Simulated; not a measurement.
# MgZnH2: molecular dynamics (part 3 of 3)

MgZnH2, SMILES [MgH][ZnH]; RHF/def2-SVP.

Geometry of the input (Å):
```
Mg 0.1309  -1.0865  0.5657
Zn -0.1451  1.1067  -0.5914
H  0.3575  -2.5978  1.3888
H  -0.3433  2.5777  -1.3631
```

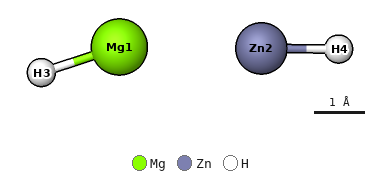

Figure 1. The geometry at step 66 of the log (ball-and-stick view, seen at a tilt; atoms are numbered from 1 in the order of the input).

Trajectory as extended XYZ, continued:
```
4
Properties=species:S:1:pos:R:3:forces:R:3 step=51 time_fs=38.2 energy=-53830.08635 temperature=555.1
Mg    0.0165   -1.2269    0.8032    0.0139  -0.1298  -0.2123
Zn   -0.1071    1.1496   -0.7231    0.1160  -0.4626   0.1356
H     0.1799   -2.9167    1.3297   -0.0599   0.4765  -0.0108
H    -0.0171    2.2813   -1.8681   -0.0700   0.1158   0.0875
4
Properties=species:S:1:pos:R:3:forces:R:3 step=52 time_fs=39.0 energy=-53830.06838 temperature=626.4
Mg    0.0167   -1.2301    0.8054    0.0533  -0.2596  -0.1866
Zn   -0.1054    1.1496   -0.7252    0.1115  -0.2352  -0.0823
H     0.2041   -2.9399    1.3318   -0.0895   0.6257  -0.0545
H    -0.0293    2.3093   -1.8884   -0.0752  -0.1309   0.3233
4
Properties=species:S:1:pos:R:3:forces:R:3 step=53 time_fs=39.8 energy=-53830.03752 temperature=587.9
Mg    0.0168   -1.2338    0.8077    0.0938  -0.3746  -0.1677
Zn   -0.1036    1.1499   -0.7273    0.1005  -0.0389  -0.2621
H     0.2285   -2.9629    1.3331   -0.1208   0.7603  -0.0923
H    -0.0412    2.3390   -1.9056   -0.0735  -0.3469   0.5221
4
Properties=species:S:1:pos:R:3:forces:R:3 step=54 time_fs=40.5 energy=-53830.00093 temperature=573.8
Mg    0.0168   -1.2377    0.8098    0.1325  -0.4539  -0.1627
Zn   -0.1016    1.1505   -0.7294    0.0850   0.1247  -0.4005
H     0.2529   -2.9817    1.3315   -0.1506   0.8583  -0.1167
H    -0.0519    2.3696   -1.9184   -0.0669  -0.5291   0.6798
4
Properties=species:S:1:pos:R:3:forces:R:3 step=55 time_fs=41.2 energy=-53829.96408 temperature=496.3
Mg    0.0172   -1.2421    0.8121    0.1651  -0.5017  -0.1685
Zn   -0.0996    1.1514   -0.7315    0.0663   0.2557  -0.4995
H     0.2740   -2.9965    1.3289   -0.1754   0.9248  -0.1305
H    -0.0634    2.4000   -1.9263   -0.0560  -0.6788   0.7985
4
Properties=species:S:1:pos:R:3:forces:R:3 step=56 time_fs=42.0 energy=-53829.93393 temperature=430.0
Mg    0.0185   -1.2469    0.8149    0.1874  -0.5153  -0.1846
Zn   -0.0981    1.1521   -0.7336    0.0478   0.3519  -0.5585
H     0.2904   -3.0062    1.3269   -0.1919   0.9565  -0.1343
H    -0.0751    2.4279   -1.9286   -0.0433  -0.7931   0.8774
4
Properties=species:S:1:pos:R:3:forces:R:3 step=57 time_fs=42.8 energy=-53829.91572 temperature=379.7
Mg    0.0197   -1.2518    0.8180    0.2026  -0.4938  -0.2118
Zn   -0.0969    1.1529   -0.7359    0.0277   0.4095  -0.5797
H     0.3040   -3.0101    1.3227   -0.2019   0.9524  -0.1264
H    -0.0875    2.4505   -1.9262   -0.0285  -0.8681   0.9179
4
Properties=species:S:1:pos:R:3:forces:R:3 step=58 time_fs=43.5 energy=-53829.91171 temperature=383.7
Mg    0.0200   -1.2568    0.8206    0.2134  -0.4367  -0.2477
Zn   -0.0962    1.1542   -0.7384    0.0070   0.4330  -0.5683
H     0.3170   -3.0073    1.3177   -0.2070   0.9115  -0.1086
H    -0.0998    2.4686   -1.9181   -0.0135  -0.9078   0.9245
4
Properties=species:S:1:pos:R:3:forces:R:3 step=59 time_fs=44.2 energy=-53829.92093 temperature=417.9
Mg    0.0200   -1.2614    0.8222    0.2188  -0.3434  -0.2915
Zn   -0.0952    1.1558   -0.7412   -0.0134   0.4340  -0.5308
H     0.3298   -2.9970    1.3123   -0.2061   0.8312  -0.0810
H    -0.1108    2.4847   -1.9034    0.0007  -0.9218   0.9032
4
Properties=species:S:1:pos:R:3:forces:R:3 step=60 time_fs=45.0 energy=-53829.94101 temperature=524.0
Mg    0.0196   -1.2656    0.8233    0.2220  -0.2283  -0.3404
Zn   -0.0937    1.1571   -0.7443   -0.0369   0.4040  -0.4613
H     0.3442   -2.9823    1.3065   -0.2015   0.7255  -0.0467
H    -0.1231    2.4966   -1.8813    0.0165  -0.9012   0.8485
4
Properties=species:S:1:pos:R:3:forces:R:3 step=61 time_fs=45.8 energy=-53829.96815 temperature=574.8
Mg    0.0189   -1.2700    0.8244    0.2201  -0.0911  -0.3969
Zn   -0.0924    1.1585   -0.7477   -0.0588   0.3336  -0.3568
H     0.3591   -2.9656    1.2993   -0.1914   0.5968  -0.0052
H    -0.1351    2.5034   -1.8526    0.0301  -0.8394   0.7589
4
Properties=species:S:1:pos:R:3:forces:R:3 step=62 time_fs=46.5 energy=-53829.99628 temperature=614.4
Mg    0.0184   -1.2745    0.8256    0.2056   0.0845  -0.4654
Zn   -0.0913    1.1603   -0.7512   -0.0735   0.2282  -0.2289
H     0.3718   -2.9456    1.2892   -0.1697   0.4291   0.0485
H    -0.1436    2.5058   -1.8217    0.0376  -0.7418   0.6458
4
Properties=species:S:1:pos:R:3:forces:R:3 step=63 time_fs=47.2 energy=-53830.02075 temperature=733.5
Mg    0.0181   -1.2787    0.8261    0.1786   0.2997  -0.5431
Zn   -0.0899    1.1623   -0.7552   -0.0839   0.0856  -0.0776
H     0.3834   -2.9215    1.2794   -0.1356   0.2200   0.1127
H    -0.1500    2.5046   -1.7889    0.0409  -0.6052   0.5079
4
Properties=species:S:1:pos:R:3:forces:R:3 step=64 time_fs=48.0 energy=-53830.03732 temperature=774.9
Mg    0.0176   -1.2820    0.8265    0.1402   0.5379  -0.6248
Zn   -0.0882    1.1644   -0.7594   -0.0893  -0.1043   0.1059
H     0.3912   -2.8952    1.2741   -0.0906  -0.0146   0.1822
H    -0.1551    2.5016   -1.7510    0.0397  -0.4191   0.3367
4
Properties=species:S:1:pos:R:3:forces:R:3 step=65 time_fs=48.8 energy=-53830.04140 temperature=770.0
Mg    0.0172   -1.2847    0.8267    0.0983   0.7682  -0.7035
Zn   -0.0866    1.1666   -0.7638   -0.0897  -0.3455   0.3181
H     0.3969   -2.8702    1.2746   -0.0425  -0.2429   0.2498
H    -0.1605    2.4971   -1.7093    0.0339  -0.1798   0.1356
4
Properties=species:S:1:pos:R:3:forces:R:3 step=66 time_fs=49.5 energy=-53830.03146 temperature=711.6
Mg    0.0170   -1.2870    0.8271    0.0615   0.9596  -0.7727
Zn   -0.0853    1.1686   -0.7682   -0.0848  -0.6330   0.5485
H     0.4017   -2.8498    1.2789    0.0003  -0.4331   0.3081
H    -0.1670    2.4912   -1.6667    0.0231   0.1065  -0.0839
4
Properties=species:S:1:pos:R:3:forces:R:3 step=67 time_fs=50.2 energy=-53830.00644 temperature=741.4
Mg    0.0166   -1.2893    0.8280    0.0235   1.1417  -0.8422
Zn   -0.0839    1.1701   -0.7729   -0.0730  -0.9598   0.7886
H     0.4044   -2.8310    1.2861    0.0434  -0.6148   0.3665
H    -0.1720    2.4849   -1.6244    0.0060   0.4328  -0.3129
4
Properties=species:S:1:pos:R:3:forces:R:3 step=68 time_fs=51.0 energy=-53829.96900 temperature=732.3
Mg    0.0156   -1.2916    0.8286   -0.0058   1.2844  -0.9026
Zn   -0.0826    1.1714   -0.7777   -0.0564  -1.3201   1.0300
H     0.4080   -2.8155    1.2956    0.0787  -0.7574   0.4158
H    -0.1778    2.4795   -1.5818   -0.0165   0.7931  -0.5432
4
Properties=species:S:1:pos:R:3:forces:R:3 step=69 time_fs=51.8 energy=-53829.92718 temperature=677.9
Mg    0.0142   -1.2938    0.8288   -0.0157   1.3467  -0.9398
Zn   -0.0813    1.1728   -0.7825   -0.0354  -1.6858   1.2515
H     0.4124   -2.8066    1.3077    0.0949  -0.8193   0.4414
H    -0.1848    2.4765   -1.5400   -0.0437   1.1584  -0.7531
4
Properties=species:S:1:pos:R:3:forces:R:3 step=70 time_fs=52.5 energy=-53829.88528 temperature=676.5
Mg    0.0128   -1.2960    0.8290   -0.0097   1.3469  -0.9581
Zn   -0.0799    1.1738   -0.7870   -0.0105  -2.0369   1.4406
H     0.4169   -2.8020    1.3243    0.0952  -0.8190   0.4480
H    -0.1929    2.4761   -1.4989   -0.0750   1.5090  -0.9305
4
Properties=species:S:1:pos:R:3:forces:R:3 step=71 time_fs=53.2 energy=-53829.85611 temperature=734.3
Mg    0.0115   -1.2974    0.8294    0.0157   1.2779  -0.9535
Zn   -0.0783    1.1743   -0.7917    0.0122  -2.2901   1.5548
H     0.4219   -2.8012    1.3452    0.0772  -0.7501   0.4313
H    -0.2045    2.4821   -1.4593   -0.1051   1.7623  -1.0326
4
Properties=species:S:1:pos:R:3:forces:R:3 step=72 time_fs=54.0 energy=-53829.85428 temperature=696.1
Mg    0.0101   -1.2976    0.8297    0.0625   1.1275  -0.9178
Zn   -0.0765    1.1747   -0.7962    0.0198  -2.3533   1.5598
H     0.4274   -2.8061    1.3699    0.0367  -0.5995   0.3827
H    -0.2154    2.4981   -1.4237   -0.1190   1.8254  -1.0248
4
Properties=species:S:1:pos:R:3:forces:R:3 step=73 time_fs=54.8 energy=-53829.87404 temperature=657.1
Mg    0.0087   -1.2977    0.8297    0.1213   0.9327  -0.8582
Zn   -0.0749    1.1751   -0.8004    0.0080  -2.2416   1.4829
H     0.4350   -2.8149    1.3976   -0.0173  -0.4019   0.3110
H    -0.2240    2.5214   -1.3941   -0.1121   1.7108  -0.9358
4
Properties=species:S:1:pos:R:3:forces:R:3 step=74 time_fs=55.5 energy=-53829.90740 temperature=770.6
Mg    0.0074   -1.2981    0.8292    0.1854   0.7231  -0.7849
Zn   -0.0734    1.1751   -0.8044   -0.0234  -1.9593   1.3421
H     0.4425   -2.8269    1.4262   -0.0770  -0.1876   0.2259
H    -0.2343    2.5524   -1.3692   -0.0850   1.4238  -0.7831
4
Properties=species:S:1:pos:R:3:forces:R:3 step=75 time_fs=56.2 energy=-53829.94139 temperature=802.8
Mg    0.0067   -1.2976    0.8284    0.2493   0.5143  -0.7054
Zn   -0.0717    1.1747   -0.8085   -0.0718  -1.5507   1.1690
H     0.4494   -2.8404    1.4539   -0.1368   0.0251   0.1351
H    -0.2477    2.5906   -1.3474   -0.0407   1.0113  -0.5987
4
Properties=species:S:1:pos:R:3:forces:R:3 step=76 time_fs=57.0 energy=-53829.96066 temperature=766.9
Mg    0.0064   -1.2964    0.8277    0.3133   0.3110  -0.6214
Zn   -0.0701    1.1741   -0.8125   -0.1291  -1.1145   1.0071
H     0.4598   -2.8547    1.4800   -0.1968   0.2322   0.0414
H    -0.2614    2.6311   -1.3305    0.0127   0.5713  -0.4270
4
Properties=species:S:1:pos:R:3:forces:R:3 step=77 time_fs=57.8 energy=-53829.95945 temperature=827.1
Mg    0.0058   -1.2952    0.8270    0.3768   0.1127  -0.5345
Zn   -0.0687    1.1731   -0.8163   -0.1926  -0.6660   0.8590
H     0.4711   -2.8715    1.5049   -0.2569   0.4344  -0.0544
H    -0.2748    2.6748   -1.3167    0.0727   0.1189  -0.2700
4
Properties=species:S:1:pos:R:3:forces:R:3 step=78 time_fs=58.5 energy=-53829.93519 temperature=777.8
Mg    0.0051   -1.2939    0.8256    0.4309  -0.0607  -0.4537
Zn   -0.0677    1.1717   -0.8196   -0.2576  -0.2269   0.7293
H     0.4793   -2.8883    1.5279   -0.3087   0.6105  -0.1423
H    -0.2889    2.7222   -1.3042    0.1354  -0.3229  -0.1332
4
Properties=species:S:1:pos:R:3:forces:R:3 step=79 time_fs=59.2 energy=-53829.88962 temperature=726.6
Mg    0.0047   -1.2923    0.8231    0.4804  -0.2156  -0.3749
Zn   -0.0670    1.1701   -0.8230   -0.3188   0.1388   0.6294
H     0.4877   -2.9047    1.5493   -0.3555   0.7672  -0.2249
H    -0.3062    2.7658   -1.2966    0.1940  -0.6904  -0.0296
4
Properties=species:S:1:pos:R:3:forces:R:3 step=80 time_fs=60.0 energy=-53829.83075 temperature=595.9
Mg    0.0043   -1.2914    0.8204    0.5258  -0.3507  -0.2993
Zn   -0.0664    1.1683   -0.8261   -0.3759   0.4096   0.5621
H     0.4960   -2.9206    1.5715   -0.3972   0.9040  -0.3023
H    -0.3275    2.8018   -1.2900    0.2474  -0.9630   0.0395
```

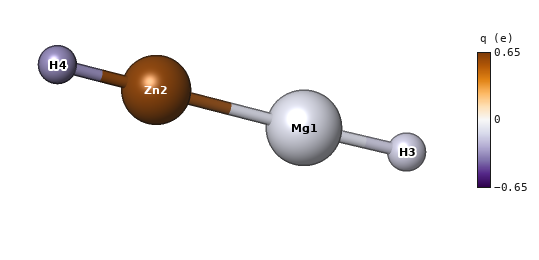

Figure 2. Mulliken charges, as the colour of each atom (ball-and-stick view, seen at a tilt; atoms are numbered from 1 in the order of the input). By element: Mg −0.11, Zn +0.62 and H −0.33 to −0.18 e.

Key numbers:

- outcome: finished
- mean temperature over the second half: 575 K
- trajectory: 80 steps, 60 fs
- ensemble: nvt_langevin
- temperature in the input: 1000 K
- time step: 0.75 fs
- potential energy (last step): −53829.8308 eV
- SCF solution under orbital rotations (last step): stable
- largest force (length of the vector) (last step): 1.033 eV/Å
- dipole moment (last step): 0.63 D
- hardware: 2 threads of AMD EPYC, 180 GiB of memory available, shared host
- wall time: 2.3 min (CPU time 2.3 min)
- peak memory: 0.1 GiB

Remarks:

So short a trajectory is not equilibrated. The logged temperature at the start can lie below the typed one, since it is counted over all degrees of freedom. The mean temperature stays far from the 1000 K of the thermostat over the second half: the run isn't equilibrated.
